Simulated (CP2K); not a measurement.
**SnH2 (SMILES [H][Sn][H]) at MNDO**

What is the energy change on altering one bond length of SnH2 at MNDO? 

The calculation is run with CP2K 2026.2.

4 further runs of the same task are left out: 1 that didn't finish, 3 set aside as unsound or not needed.

## (1) The system as given

SnH2: 3 atoms, total charge 0, spin state singlet. SMILES: `[H][Sn][H]`. Geometry: a GFN2-xTB relaxation, a rough one for these elements and not checked as a minimum.

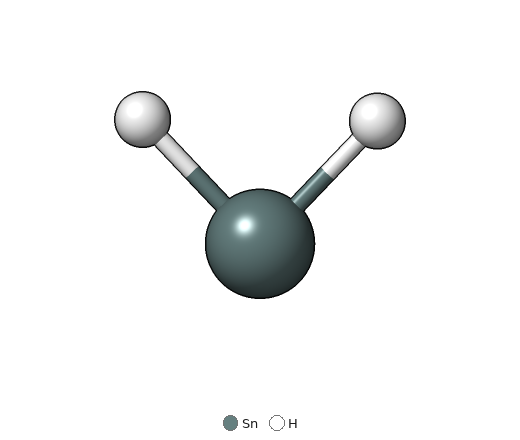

Viewed from a chosen angle; tin teal, hydrogen white.

## (2) Energy and gradient at MNDO

Input file molecule.inp:

```
&GLOBAL
  PROJECT_NAME molecule
  RUN_TYPE ENERGY_FORCE
  PRINT_LEVEL MEDIUM
&END

&FORCE_EVAL
  METHOD QUICKSTEP
  &DFT
    CHARGE 0
    MULTIPLICITY 1
    # Quickstep
    &QS
      METHOD MNDO
      EPS_DEFAULT 1.0E-10
      &SE
        &COULOMB
          CUTOFF [angstrom] 50
          RC_RANGE [angstrom] 0
        &END
        &EXCHANGE
          CUTOFF [angstrom] 50
          RC_RANGE [angstrom] 0
        &END
      &END
    &END
    &POISSON
      PERIODIC NONE
      POISSON_SOLVER ANALYTIC
    &END
    # SCF settings
    &SCF
      SCF_GUESS ATOMIC
      EPS_SCF 1.0E-07
      MAX_SCF 150
      ADDED_MOS 4
      &DIAGONALIZATION
        ALGORITHM STANDARD
      &END
      &MIXING
        METHOD DIRECT_P_MIXING
        ALPHA 0.4
      &END
    &END
    # extra output
    &PRINT
      &MOMENTS
        PERIODIC F
        REFERENCE COM
        MAX_MOMENT 1
      &END
      &MO ON
        ENERGIES T
        OCCUPATION_NUMBERS T
        NDIGITS 6
        &EACH
          QS_SCF 0
        &END
        ADD_LAST NUMERIC
      &END
      &HIRSHFELD OFF
      &END
    &END
  &END
  &SUBSYS
    # box in angstrom
    &CELL
      ABC [angstrom] 12.5 10 11.3
      PERIODIC NONE
    &END
    &COORD
      Sn     6.257740     4.986710     4.993560
      H      7.489060     4.977800     6.306440
      H      5.010940     5.022200     6.290890
    &END
  &END
  # extra output
  &PRINT
    &FORCES ON
    &END
  &END
&END
```

The run is started by

```sh
$ OMP_NUM_THREADS=1 cp2k.psmp molecule.inp > molecule.out
```

What it wrote:

```text
CP2K| version string:                                       CP2K version 2026.2
[...]
 GLOBAL| Method name                                                        CP2K
[...]
 GLOBAL| Run type                                                   ENERGY_FORCE
[...]
 *** WARNING in qs_environment.F:2210 :: More added MOs requested than     ***
 *** available. The full set of unoccupied MOs will be used. Use           ***
 *** 'ADDED_MOS -1' to always use all available MOs and to get rid of this ***
[...]
                             - Atoms:                                          3
[...]
                             - Spherical basis functions:                      6
[...]
 Number of electrons:                                                          6
[...]
     1 P_Mix/Diag. 0.40E+00    0.0     0.99966474        -3.3648085556 -3.36E+00
[...]
    14 DIIS/Diag.  0.72E-07    0.0     0.00000009        -4.4872558260 -6.13E-14
  *** SCF run converged in    14 steps ***
  Core-core repulsion energy [eV]:                             59.83178652335723
  Core Hamiltonian energy [eV]:                              -162.16907514562766
  Two-electron integral energy [eV]:                          -39.53430424319856
  Electronic energy [eV]:                                    -181.93622726722694
  Total energy [eV]:                                         -122.10444074386972
  Atomic reference energy [eV]:                               123.78625483816954
  Heat of formation [kcal/mol]:                                38.78355743877707
[...]
 SE_DIPOLE| Moment [Debye]         -0.00754530       0.01353742       1.33000698
 SE_DIPOLE| Derivative [a.u.]       0.00000000       0.00000000       0.00000000
 ENERGY| Total FORCE_EVAL ( QS ) energy [hartree]             -4.487255826000561
 FORCES| Atomic forces [hartree/bohr]
 FORCES|   Atom     x               y               z               |f|
 FORCES|      1 -4.63957784E-04  8.39061391E-04  8.24416167E-02   8.24471919E-02
 FORCES|      2 -3.41639302E-02  1.96601711E-04 -4.14497883E-02   5.37149674E-02
 FORCES|      3  3.46278880E-02 -1.03566310E-03 -4.09918285E-02   5.36702266E-02
 FORCES| Sum     1.38777878E-17  8.67361738E-19 -1.38777878E-17
 FORCES| Total atomic force                                       1.96453126E-17
[...]
```

Run time: 0.26 s. Hardware: 1 thread of Arm Neoverse V1, shared host.

## (3) The distorted shape

Input file gas.inp:

```
&GLOBAL
  PROJECT_NAME gas
  RUN_TYPE ENERGY_FORCE
  PRINT_LEVEL MEDIUM
&END
&FORCE_EVAL
  METHOD Quickstep
  &DFT
    CHARGE 0
    MULTIPLICITY 1
    &QS
      METHOD MNDO
      EPS_DEFAULT 1.0E-10
      &SE
        &COULOMB
          CUTOFF [angstrom] 50
          RC_RANGE [angstrom] 0
        &END
        &EXCHANGE
          CUTOFF [angstrom] 50
          RC_RANGE [angstrom] 0
        &END
      &END
    &END
    &POISSON
      PERIODIC NONE
      POISSON_SOLVER ANALYTIC
    &END
    # SCF settings
    &SCF
      SCF_GUESS ATOMIC
      EPS_SCF 1.0E-07
      MAX_SCF 150
      ADDED_MOS 4
      &DIAGONALIZATION
        ALGORITHM STANDARD
      &END
      &MIXING
        METHOD DIRECT_P_MIXING
        ALPHA 0.4
      &END
    &END
    &PRINT
      &MOMENTS
        PERIODIC F
        REFERENCE COM
        MAX_MOMENT 1
      &END
      &MO ON
        ENERGIES T
        OCCUPATION_NUMBERS T
        NDIGITS 6
        &EACH
          QS_SCF 0
        &END
        ADD_LAST NUMERIC
      &END
      &HIRSHFELD OFF
      &END
    &END
  &END
  &SUBSYS
    # box in angstrom
    &CELL
      ABC [angstrom] 13.7 10.1 12.6
      PERIODIC NONE
    &END
    &COORD
      Sn     7.481156     5.018964     5.002653
      H      8.712476     5.010054     6.315533
      H      4.987524     5.089946     7.597347
    &END
  &END
  # extra output
  &PRINT
    &FORCES ON
    &END
  &END
&END
```

The run is started by

```sh
$ OMP_NUM_THREADS=1 cp2k.psmp gas.inp > gas.out
```

What it wrote:

```text
CP2K| version string:                                       CP2K version 2026.2
[...]
 GLOBAL| Method name                                                        CP2K
[...]
 GLOBAL| Run type                                                   ENERGY_FORCE
[...]
 GENERATE| WARNING:: No connections detected for Hydrogen - Atom Nr:         3 !
 GENERATE|  Preliminary Number of Bonds generated:                             0
 GENERATE|  Achieved consistency in connectivity generation.
[...]
 *** WARNING in qs_environment.F:2210 :: More added MOs requested than     ***
 *** available. The full set of unoccupied MOs will be used. Use           ***
 *** 'ADDED_MOS -1' to always use all available MOs and to get rid of this ***
[...]
                             - Atoms:                                          3
[...]
                             - Spherical basis functions:                      6
[...]
 Number of electrons:                                                          6
[...]
     1 P_Mix/Diag. 0.40E+00    0.0     0.99993267        -3.4117612563 -3.41E+00
[...]
    19 DIIS/Diag.  0.41E-07    0.0     0.00000006        -4.2900947009 -2.66E-14
  *** SCF run converged in    19 steps ***
  Core-core repulsion energy [eV]:                             45.85501529229703
  Core Hamiltonian energy [eV]:                              -157.94293259043340
  Two-electron integral energy [eV]:                           -9.30299277535614
  Electronic energy [eV]:                                    -162.59442897811149
  Total energy [eV]:                                         -116.73941368581445
  Atomic reference energy [eV]:                               123.78625483816954
  Heat of formation [kcal/mol]:                               162.50403033284277
[...]
 SE_DIPOLE| Moment [Debye]         -2.86328631       0.09221057       4.04180937
 SE_DIPOLE| Derivative [a.u.]       0.00000000       0.00000000       0.00000000
 ENERGY| Total FORCE_EVAL ( QS ) energy [hartree]             -4.290094700850265
 FORCES| Atomic forces [hartree/bohr]
 FORCES|   Atom     x               y               z               |f|
 FORCES|      1  2.00570514E-02  2.43589835E-04  5.99623865E-02   6.32284148E-02
 FORCES|      2 -3.76399792E-02  2.62022310E-04 -4.11598728E-02   5.57760864E-02
 FORCES|      3  1.75829278E-02 -5.05612145E-04 -1.88025137E-02   2.57478060E-02
 FORCES| Sum     1.38777878E-17  4.33680869E-19  0.00000000E+00
 FORCES| Total atomic force                                       1.38845624E-17
[...]
```

It took 0.27 s on 1 thread of Arm Neoverse V1, shared host.

## (4) Results

Level: MNDO.

| quantity | value |
| --- | --- |
| first shape: total energy | -4.48726 Eh |
| first shape: dipole moment | 1.33 D |
| first shape: HOMO energy | -10.28 eV |
| first shape: LUMO energy | -0.96 eV |
| first shape: HOMO–LUMO gap | 9.32 eV |
| first shape: heat of formation at this unrelaxed shape | 38.8 kcal/mol |
| first shape: largest force on an atom | 4.240 eV/Å |
| distorted shape: total energy | -4.29009 Eh |
| distorted shape: dipole moment | 4.95 D |
| distorted shape: HOMO energy | -6.31 eV |
| distorted shape: LUMO energy | -1.79 eV |
| distorted shape: HOMO–LUMO gap | 4.52 eV |
| distorted shape: heat of formation at this unrelaxed shape | 162.5 kcal/mol |
| distorted shape: largest force on an atom | 3.251 eV/Å |
| energy change with the Sn1–H3 bond stretched from 1.800 to 3.599 Å | 5.365 eV |

What this shows: One bond (distorted shape) is far stretched, which a spin-restricted single reference describes badly. With the Sn1–H3 bond stretched from 1.800 to 3.599 Å the energy rises by 5.37 eV (518 kJ/mol). The first shape isn't relaxed at this level, so the change isn't measured from a minimum. A restricted reference can't describe the breaking bond well at this length. The largest force (first shape) is 4.24 eV/Å: the shape isn't a stationary point for this species at this level.
